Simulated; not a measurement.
# GaN (F-43m): Mg_Ga, q = +1

Wanted: the geometry of Mg_Ga at charge +1 in GaN (F-43m), and the states that it brings. We take a cell of 54 host atoms with 1 Ga taken out and 1 Mg put in.

Program: an electronic-structure code. Level of theory: plane-wave PAW DFT, r2SCAN; relaxation of a defect supercell at fixed charge in a uniform background. Results are calculated unless marked as measured.

### Step 1. Set-up

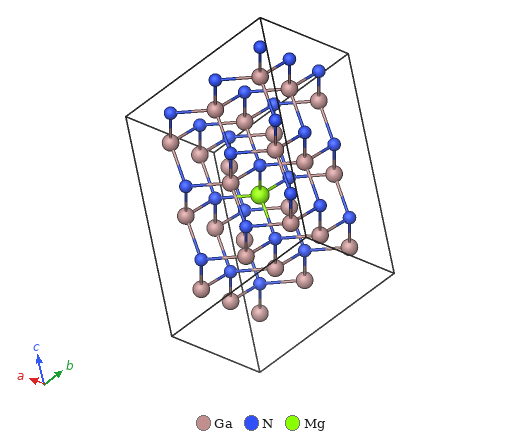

The cell as given, slightly off an axis (gallium pink, nitrogen blue, magnesium green).

The cell holds 54 atoms: 26 Ga, 27 N and 1 Mg. Cell: a = 9.542 Å, b = 9.542 Å, c = 9.542 Å, α = 60.0°, β = 60.0°, γ = 60.0°. It derives from GaN (space group F-43m). Nearest the centre at fractional (0.333, 0.667, 0.667): Mg35 at 0.00 Å, N30 at 1.95 Å, N18 at 1.95 Å, N34 at 1.95 Å, N36 at 1.95 Å, Ga33 at 3.18 Å, Ga17 at 3.18 Å, Ga29 at 3.18 Å. The cell carries charge +1.

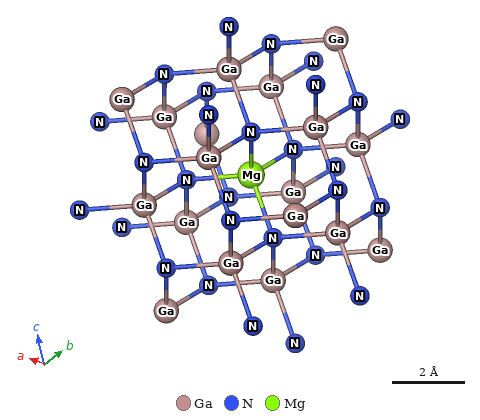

The atoms within 5 Å of the centre.

As a file:

```xyz
54
Lattice="0.0000 6.7473 6.7473 6.7473 0.0000 6.7473 6.7473 6.7473 0.0000" Properties=species:S:1:pos:R:3 pbc="T T T"
Ga    0.0000    0.0000    0.0000
N     1.1245    1.1245    1.1245
Ga    2.2491    2.2491    0.0000
N     3.3736    3.3736    1.1245
Ga    4.4982    4.4982    0.0000
N     5.6227    5.6227    1.1245
Ga    2.2491    0.0000    2.2491
N     3.3736    1.1245    3.3736
Ga    4.4982    2.2491    2.2491
N     5.6227    3.3736    3.3736
Ga    6.7473    4.4982    2.2491
N     7.8718    5.6227    3.3736
Ga    4.4982    0.0000    4.4982
N     5.6227    1.1245    5.6227
Ga    6.7473    2.2491    4.4982
N     7.8718    3.3736    5.6227
Ga    8.9964    4.4982    4.4982
N    10.1209    5.6227    5.6227
Ga    0.0000    2.2491    2.2491
N     1.1245    3.3736    3.3736
Ga    2.2491    4.4982    2.2491
N     3.3736    5.6227    3.3736
Ga    4.4982    6.7473    2.2491
N     5.6227    7.8718    3.3736
Ga    2.2491    2.2491    4.4982
N     3.3736    3.3736    5.6227
Ga    4.4982    4.4982    4.4982
N     5.6227    5.6227    5.6227
Ga    6.7473    6.7473    4.4982
N     7.8718    7.8718    5.6227
Ga    4.4982    2.2491    6.7473
N     5.6227    3.3736    7.8718
Ga    6.7473    4.4982    6.7473
N     7.8718    5.6227    7.8718
Mg    8.9964    6.7473    6.7473
N    10.1209    7.8718    7.8718
Ga    0.0000    4.4982    4.4982
N     1.1245    5.6227    5.6227
Ga    2.2491    6.7473    4.4982
N     3.3736    7.8718    5.6227
Ga    4.4982    8.9964    4.4982
N     5.6227   10.1209    5.6227
Ga    2.2491    4.4982    6.7473
N     3.3736    5.6227    7.8718
Ga    4.4982    6.7473    6.7473
N     5.6227    7.8718    7.8718
Ga    6.7473    8.9964    6.7473
N     7.8718   10.1209    7.8718
Ga    4.4982    4.4982    8.9964
N     5.6227    5.6227   10.1209
Ga    6.7473    6.7473    8.9964
N     7.8718    7.8718   10.1209
Ga    8.9964    8.9964    8.9964
N    10.1209   10.1209   10.1209
```

The host's dielectric constants go in as inputs: 6.00 for the electrons alone, 10.56 with the ions, computed on the host (DFPT, PBEsol, on the r2SCAN cell), and a cell off the functional's own equilibrium shifts the ionic part.

The cell's shortest repeat is 9.5 Å.

### Step 2. Relaxation, r2SCAN

Each atom starts 0.05 Å or so off its site in a random direction: a symmetric start keeps its symmetry, and would miss off-centre moves and Jahn–Teller distortions. Forces are taken on a 2×2×2 shifted mesh. The cell holds 1 electron fewer than the neutral one, with a uniform background that keeps it neutral on the whole.

A first try with fixed occupations did not converge (160 cycles in all, 4.1 min). This run has a Fermi–Dirac width of 0.01 eV.

File qp1.relax_smeared/input.yaml:

```yaml
crystal:
  lattice:
    - [0.0, 2.24909694, 2.24909694]
    - [2.24909694, 0.0, 2.24909694]
    - [2.24909694, 2.24909694, 0.0]
  atoms:
    - { symbol: Ga, position: [0.0, 0.0, 0.0] }
    - { symbol: "N", position: [0.25, 0.25, 0.25] }
  supercell: [3, 3, 3]
  defects: [{ substitution: { at: 34, symbol: Mg } }]
total_charge: 1
basis:
  ecutwfc: 500
  xc_grid: 2
hamiltonian:
  xc: r2scan
  pseudopotentials: { kind: paw, paw: { folder: soft_1 } }
kpoints:
  mp_grid: { grid: [2, 2, 2], shift: [0.5, 0.5, 0.5] }
scf:
  occupations: { method: fermi_dirac, width: 0.01 }
  max_iter: 80
output:
  forces: true
  charged_corrections:
    epsilon: 6.0
    static_epsilon: 10.56
    defect_position: [0.333333, 0.666667, 0.666667]
relax:
  f_tol: 0.02
  max_steps: 60
  random_displacement: { amplitude: 0.05, seed: 9602 }
checkpoint:
  write: "../qp1.relax_smeared.run"
  compress: false
  write_wavefunctions: false
  write_every: 100000
```

The run is started by

```console
$ dft run input.yaml --threads 8 --pin off --max-ram 18841MiB --backend cpu --events-out ev --progress --plain --runs-dir out
```

Numbers of over 12 decimals in the logs are rounded to 6 here.

The program printed:

```text
[... repeated set-up lines and file paths are left out, and long positions are rounded to six places ...]
Engine: dft, aarch64-unknown-linux-gnu
Pseudopotentials: kind: paw
Pseudopotential: Ga, paw, valence charge 13, recommended cutoff 500 eV (meta_gga), soft_1/Ga.paw
Pseudopotential: N, paw, valence charge 5, recommended cutoff 500 eV (meta_gga), soft_1/N.paw
Pseudopotential: Mg, paw, valence charge 10, recommended cutoff 500 eV (meta_gga), soft_1/Mg.paw
Functional definition: r2SCAN
  parameter k0 = 0.174
  parameter k1 = 0.065
  parameter a1 = 4.9479
  exchange = r2scan_x(k0 = k0, k1 = k1, a1 = a1)
  correlation = r2scan_c
Crystal: 54 atoms, lattice volume = 614.353 Å³
Basis set: ecut = 500 eV, 15593 PW (Γ), exchange–correlation on 144×144×144 points (8 copies of the dense FFT grid, shifted against one another)
Bands: 295, of which v1, the nominal top of the filled ones, is band 241 counted from 1 (240 counted from 0)
Symmetry: 1 space group operations
k-points: 4 of 8 (time reversal used)
Non-local potential: Ga, projectors of the file, l = 0: 2, l = 1: 2, l = 2: 3, l = 3: 1
Non-local potential: N, projectors of the file, l = 0: 2, l = 1: 2, l = 2: 1
Non-local potential: Mg, projectors of the file, l = 0: 3, l = 1: 2, l = 2: 1
PAW form: soft (Blöchl's): semilocal exchange-correlation on the pseudo side does not see the compensation charge
PAW frozen core: Ga, regenerated for the run's functional (the file was generated under x = pbe(κ = 0.804, μ = 0.219515), c = pbe(β = 0.066725))
PAW frozen core: N, regenerated for the run's functional (the file was generated under x = pbe(κ = 0.804, μ = 0.219515), c = pbe(β = 0.066725))
PAW frozen core: Mg, regenerated for the run's functional (the file was generated under x = pbe(κ = 0.804, μ = 0.219515), c = pbe(β = 0.066725))
PAW one-centre angular grid: Ga, 590 points (default); XC on 160 Gauss nodes
PAW one-centre angular grid: N, 302 points (default); XC on 160 Gauss nodes
PAW one-centre angular grid: Mg, 302 points (default); XC on 224 Gauss nodes
Initial density: superposition of atomic densities (chi_scale 0.1, normalization cell, long waves kept (reshape's long-wave potential 0.07 eV rms))
Initial wavefunctions: pseudopotential atomic-orbital guess
Functional: x = r2scan, c = r2scan; τ floored in thin density (d = 2e-4 eV/Å³)
SCF iter   1: F=—  HF=-110919.442730 eV  |F-HF|=—  |Δ(HF+E_count)|=         —  Δρ=1.20e-1  dr2=6.94e1  dr2_τ=7.32e0  ethr=3.10e-3  ⟨swp⟩=5.0  Hψ=3689  notcnv=0  defer=27
preconditioner: auto → Kerker (q_TF=auto, 2.620 Å⁻¹)  [metal: Δε(μ)=0.016 eV  Ē_g=17.840 eV  σ=0.010 eV  W_gap=0.35  n_scr=168 (ndim 8)  ℏωp=32.6 eV  f_vac=0.000  D(μ)=28.62/eV (n_scr^D=258)]
SCF iter   2: F=—  HF=-110905.085873 eV  |F-HF|=—  |Δ(HF+E_count)|=    1.44e1  Δρ=5.84e-2  dr2=1.54e1  dr2_τ=6.78e-1  ethr=3.10e-3  ⟨swp⟩=2.2  Hψ=2331  notcnv=0  defer=195
SCF iter   3: F=—  HF=-110904.763343 eV  |F-HF|=—  |Δ(HF+E_count)|=   3.23e-1  Δρ=1.84e-2  dr2=2.37e0  dr2_τ=1.13e-1  ethr=3.10e-3  ⟨swp⟩=2.2  Hψ=1306  notcnv=0  defer=195
SCF iter   4: F=—  HF=-110904.764286 eV  |F-HF|=—  |Δ(HF+E_count)|=   9.43e-4  Δρ=8.40e-3  dr2=4.86e-1  dr2_τ=3.60e-2  ethr=4.91e-4  ⟨swp⟩=2.5  Hψ=1842  notcnv=0  defer=135
automatic band count: iteration 4 solves 280 bands in place of 295: the levels show a gap, and the empty bands left out lie too high to hold charge; the band table lists the bands solved (type scf.n_extra_bands for more)
SCF iter   5: F=—  HF=-110904.778370 eV  |F-HF|=—  |Δ(HF+E_count)|=   1.41e-2  Δρ=4.01e-3  dr2=1.68e-1  dr2_τ=1.10e-2  ethr=1.01e-4  ⟨swp⟩=6.0  Hψ=3622  notcnv=0  defer=142
automatic band count: iteration 5 solves 295 bands in place of 280: the levels no longer show a gap clear of their residuals, so the SCF keeps every band
SCF iter   6: F=—  HF=-110904.776524 eV  |F-HF|=—  |Δ(HF+E_count)|=   1.85e-3  Δρ=1.96e-3  dr2=3.80e-2  dr2_τ=2.45e-3  ethr=3.48e-5  ⟨swp⟩=2.0  Hψ=1392  notcnv=0  defer=191
SCF iter   7: F=—  HF=-110904.771345 eV  |F-HF|=—  |Δ(HF+E_count)|=   5.18e-3  Δρ=6.42e-4  dr2=1.26e-2  dr2_τ=3.61e-4  ethr=7.88e-6  ⟨swp⟩=2.0  Hψ=1870  notcnv=0  defer=191
SCF iter   8: F=—  HF=-110904.770319 eV  |F-HF|=—  |Δ(HF+E_count)|=   1.03e-3  Δρ=4.17e-4  dr2=3.08e-3  dr2_τ=9.10e-5  ethr=2.61e-6  ⟨swp⟩=2.0  Hψ=1978  notcnv=0  defer=191
SCF iter   9: F=—  HF=-110904.769576 eV  |F-HF|=—  |Δ(HF+E_count)|=   7.42e-4  Δρ=1.95e-4  dr2=8.00e-4  dr2_τ=2.55e-5  ethr=6.39e-7  ⟨swp⟩=2.0  Hψ=1962  notcnv=0  defer=191
SCF iter  10: F=—  HF=-110904.769495 eV  |F-HF|=—  |Δ(HF+E_count)|=   8.12e-5  Δρ=8.78e-5  dr2=1.04e-4  dr2_τ=3.10e-6  ethr=1.66e-7  ⟨swp⟩=2.0  Hψ=1850  notcnv=0  defer=191
SCF iter  11: F=—  HF=-110904.769504 eV  |F-HF|=—  |Δ(HF+E_count)|=   8.70e-6  Δρ=5.13e-5  dr2=2.02e-5  dr2_τ=1.81e-6  ethr=2.17e-8  ⟨swp⟩=2.0  Hψ=1954  notcnv=0  defer=191
SCF iter  12: F=-110904.769497 eV  HF=-110904.769501 eV  |F-HF|=4.08e-6  |Δ(HF+E_count)|=   2.50e-6  Δρ=2.16e-5  dr2=5.63e-6  dr2_τ=3.07e-7  ethr=2.07e-9  ⟨swp⟩=4.0  Hψ=3696  notcnv=0
SCF 1 converged in 12 iterations: F = -110904.769497 eV  dr2 = 5.63e-6
  greatest PAW one-centre occupation: 1.000 electrons in one spin orbital (limit 2), on the Mg atom at site 34 (counted from 0), in its partial waves of l = 0
relax step   1: F+E_penalty+E_count = -110904.76949699 eV  Δ(F+E_penalty+E_count) = +0.000e0 eV  max|allowed force component| = 1.625e0 eV/Å  Δτ_max = 0.0000 Å  (12 SCF iters, dr2 threshold 1.00e-5 eV, accepted)
[...]
relax step   2: F+E_penalty+E_count = -110905.79352268 eV  Δ(F+E_penalty+E_count) = -1.024e0 eV  max|allowed force component| = 8.757e-1 eV/Å  Δτ_max = 0.0649 Å  (8 SCF iters, dr2 threshold 1.00e-4 eV, accepted)
relax step   3: F+E_penalty+E_count = -110906.12801127 eV  Δ(F+E_penalty+E_count) = -3.345e-1 eV  max|allowed force component| = 7.831e-2 eV/Å  Δτ_max = 0.0571 Å  (7 SCF iters, dr2 threshold 4.79e-5 eV, accepted)
[...]
relax step   4: F+E_penalty+E_count = -110906.12950132 eV  Δ(F+E_penalty+E_count) = -1.490e-3 eV  max|allowed force component| = 1.777e-2 eV/Å  Δτ_max = 0.0061 Å  (8 SCF iters, accepted)
NSCF: frozen V_eff on 4 k-points
the band table was solved once a step of the walk had ended and its energy, with any forces and stress, was formed, with the checks that follow a solve (4252 applications of the Hamiltonian). They found nothing against the state; [...]
iter 1 solved again at ethr=3.38e-12 eV; its pass at ethr=3.10e-3 eV (dr2=1.63e-8 eV) is discarded
SCF iter   1: F=—  HF=-110906.129501 eV  |F-HF|=—  |Δ(HF+E_count)|=         —  Δρ=1.56e-6  dr2=1.63e-8  dr2_τ=1.38e-9  ethr=3.38e-12  ⟨swp⟩=2.0  Hψ=4249  notcnv=0  defer=60
SCF iter   2: F=-110906.129501 eV  HF=-110906.129501 eV  |F-HF|=1.47e-9  |Δ(HF+E_count)|=   8.82e-9  Δρ=1.08e-6  dr2=8.12e-9  dr2_τ=5.82e-10  ethr=3.38e-12  ⟨swp⟩=10.0  Hψ=4580  notcnv=0
SCF 5 converged in 2 iterations: F = -110906.129501 eV  dr2 = 8.12e-9
NSCF: frozen V_eff on 4 k-points
the band table was solved once a step of the walk had ended and its energy, with any forces and stress, was formed, with the checks that follow a solve (3561 applications of the Hamiltonian). They found nothing against the state; [...]
SCF converged after 2 iterations
Free energy (F): -110906.129501 eV
Harris-Foulkes:  -110906.129501 eV  (|F-HF|=1.47e-9)
Internal energy: -110906.119916 eV  (E = F + TS)
E sigma→0 (E₀):  -110906.124708 eV
Entropy (-TS):   -0.009586 eV (-0.178 meV/atom)
Fermi energy:    9.094096 eV
--- Per-component energies (eV) ---
  E_band       = -756.090750
  E_kinetic    = 6435.414766
  E_local      = -38620.814754  (includes V_loc(G=0)·N_el)
  E_nonlocal   = -1149.988041
  E_hartree    = 23972.520527
  E_xc         = -3086.107530
  E_vxc        = -3746.301434  (∫ρ·V_xc dr)
  E_paw        = -56104.939354  (= ΣΔE_a)
  E_vpaw       = -11824.781059  (= ΣTr[D̂ρ^β])
  E_aug_tail   = 0.000457  (compensation charges beyond the density's cutoff)
  E_vtau       = 205.337862  (kinetic-family band-sum trace: ∫τ·v_τ [+ j·A + Jᵃ·Aᵃ] dr)
  E_ewald      = -42334.401830
  E_core_change = -17.804157  (= ΣΔE_core)
  E_smearing   = -0.009586  (= −TS)
  E_closure    = 0.000000  (closes the sum)
  E_deformation_potential = 17.990634  (in the stress; not in F)
  Σ components = -110906.129501   (vs F -110906.129501, Δ=0.00e0)
--- Forces (eV/Å), atoms counted from 1 ---
  atom   1  Ga    -0.00344404     0.00307396    -0.00100138
  atom   2  N     -0.00257321    -0.00265170     0.00326024
  [... 14 atoms left out ...]
  atom  17  Ga     0.00437002     0.00187755    -0.00275010
  atom  18  N      0.00011586    -0.00680271    -0.00759858
  [... 6 atoms left out ...]
  atom  25  Ga     0.00789533    -0.00704262     0.00254525
  [... 3 atoms left out ...]
  atom  29  Ga     0.00876370    -0.00029775     0.00075654
  atom  30  N     -0.00308146     0.00016373    -0.00904359
  [... 2 atoms left out ...]
  atom  33  Ga    -0.00025453     0.00600415     0.00006732
  atom  34  N      0.00346955    -0.00248166    -0.00665787
  atom  35  Mg    -0.00552734     0.01772807     0.01634242
  atom  36  N     -0.00431049    -0.01155503    -0.01159399
  [... 10 atoms left out ...]
  atom  47  Ga     0.00280632     0.00273626     0.00857701
  [... 7 atoms left out ...]
  max |Σ_I F_I| component: 9.35e-3 eV/Å
--- Charged-cell corrections in eV (Makov–Payne, q = +1.000 e, ε = 10.560) ---
  F (periodic)     = -110906.129501  (uncorrected; the corrections below are reported, never added to it)
  E_corr1          = +0.231646  (monopole, q²α_M/2εL)
  F Makov-Payne    = -110905.897855  (F + E_corr1; no measured alignment; for a localised charge, not one spread in a band: unchecked)
  no potential alignment in this run, which stands beside a crystal: run the host's input off dft write-host-input, and read the two finished runs by dft place-levels (neither reads a slab, a wire or a sheet, whose cell leaves a vacuum)
--- Band table (eV) ---
  k-point 0: bands = ["-66.1058", "-31.2298", "-31.2291", "-31.2137", [... 287 left out ...] "18.5800", "18.8176", "18.9410", "19.6949"]
  k-point 1: bands = ["-66.1058", "-31.2298", "-31.2291", "-31.2137", [... 287 left out ...] "18.4100", "18.4231", "19.0644", "19.2617"]
  [... further k-points left out ...]
--- Relaxed structure (4 steps of the walk, 4 accepted, 0 SCFs on fresh bases) ---
  F+E_penalty+E_count = -110906.12950132 eV   max|allowed force component| = 1.777e-2 eV/Å
  atoms:
    - { symbol: Ga, position: [-0.001193, 0.000254, 0.001012] }
    - { symbol: N, position: [0.081802, 0.083580, 0.084432] }
    [... 14 atoms left out ...]
    - { symbol: Ga, position: [-0.002082, 0.667611, 0.668420] }
    - { symbol: N, position: [0.069684, 0.754046, 0.754855] }
    [... 6 atoms left out ...]
    - { symbol: Ga, position: [0.332253, 0.333905, 0.000567] }
    [... 3 atoms left out ...]
    - { symbol: Ga, position: [0.332369, 0.333194, 0.668366] }
    - { symbol: N, position: [0.418647, 0.405218, 0.754727] }
    [... 2 atoms left out ...]
    - { symbol: Ga, position: [0.332289, 0.667597, 0.334008] }
    - { symbol: N, position: [0.418695, 0.753972, 0.405855] }
    - { symbol: Mg, position: [0.331493, 0.667279, 0.667945] }
    - { symbol: N, position: [0.417964, 0.753236, 0.753963] }
    [... 10 atoms left out ...]
    - { symbol: Ga, position: [0.664411, 0.333983, 0.668268] }
    [... 7 atoms left out ...]
```

Wall time 2.1 min (8 threads of Arm Neoverse V2, shared host); peak memory 4.8 GiB; 16 min of CPU time.

Step by step:

| step | energy less that of the first step (eV) | largest force component (eV/Å) |
| --- | --- | --- |
| 1 | 0.0000 | 1.6246 |
| 2 | -1.0240 | 0.8757 |
| 3 | -1.3585 | 0.0783 |
| 4 | -1.3600 | 0.0178 |

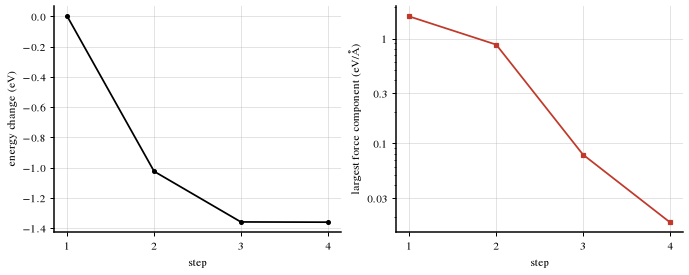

Energy and largest force along the relaxation.

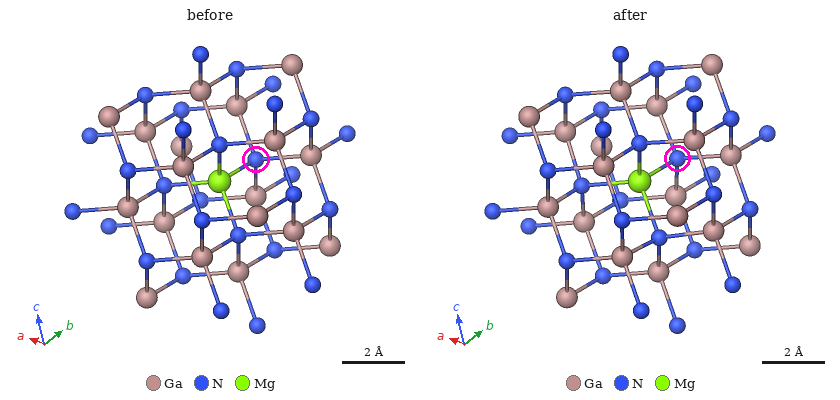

Before and after: the atoms that start within 5 Å of the centre. N18, which moves most, is ringed if it is among them.

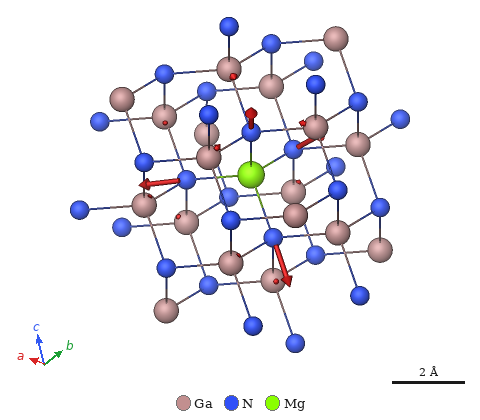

Displacements in the relaxation from the typed sites near the centre, exaggerated, the mean shift taken out; the longest in the cell stands for 0.09 Å.

The atoms that moved most (Å, from the sites as typed, ahead of the random displacement, the mean shift of all atoms taken out):

| atom | dx | dy | dz | length |
| --- | --- | --- | --- | --- |
| N18 | 0.050 | -0.056 | -0.056 | 0.094 |
| N34 | -0.056 | -0.056 | 0.049 | 0.093 |
| N30 | -0.055 | 0.049 | -0.055 | 0.092 |
| N36 | 0.039 | 0.039 | 0.039 | 0.068 |
| Ga31 | -0.004 | -0.004 | 0.015 | 0.016 |
| Ga53 | 0.015 | -0.004 | -0.004 | 0.016 |
| Ga23 | -0.004 | 0.015 | -0.003 | 0.016 |
| Ga17 | 0.008 | 0.001 | 0.001 | 0.009 |

The largest force component ends at 0.0178 eV/Å, within the tolerance of 0.02 eV/Å. The energy fell by 1.36 eV, counted from the randomly displaced start.

Neighbours of Mg35 at the end:

| atom | distance (Å) |
| --- | --- |
| N36 | 2.014 |
| N18 | 2.040 |
| N30 | 2.042 |
| N34 | 2.042 |
| Ga23 | 3.173 |
| Ga31 | 3.173 |
| Ga5 | 3.175 |
| Ga53 | 3.175 |
| Ga13 | 3.176 |
| Ga21 | 3.176 |
| Ga25 | 3.178 |
| Ga51 | 3.178 |
| Ga47 | 3.179 |
| Ga17 | 3.179 |
| Ga33 | 3.181 |
| Ga29 | 3.182 |

### Step 3. Summary of results

```
charge                                                                 : +1
total moment                                                           : none, the run has no spin polarisation
energy gained in the first finished relaxation of this state as set up : 1.36 eV, from the randomly displaced start
largest displacement from the ideal sites                              : 0.09 Å
neighbours of Mg35                                                     : N 2.01, N 2.04, N 2.04, N 2.04, Ga 3.17, Ga 3.17, Ga 3.18, Ga 3.18, Ga 3.18, Ga 3.18, Ga 3.18, Ga 3.18, Ga 3.18, Ga 3.18 Å
move of Mg35 off its site                                              : 0.00 Å
```

At charge +1 the cell relaxes by 1.36 eV from its start (a figure that depends in part on that start) in its first finished relaxation; after the last one (r2SCAN) atoms stand up to 0.09 Å from the ideal sites. The energy fell by 1.360 eV from the randomly displaced start; against the sites as typed, N18 ends farthest off, by 0.09 Å, once the mean shift is taken out. Fixed occupations did not converge here, and a width of 0.01 eV did. The character of the states at the filling edge was not obtained, because no run with that analysis finished for this charge. Keep in mind: r2SCAN makes the gap too small and tends to spread out bound carriers.

[Logs are printed without paths, hosts, clocks, repeated set-up lines and the standing remarks that a program may print on its own settings, such as how far it seeks lower states.]

[Hosts, paths, dates, database ids (printed as entryN), source tags and the programs' standing remarks are cut or masked in the printed files.]

[A defect's name tells the site on which it was built; relaxed atoms can leave that site.]

[For some hosts the program warned that the k-mesh of the response run may be too coarse for force constants and the static dielectric constant; such warnings are not shown here.]
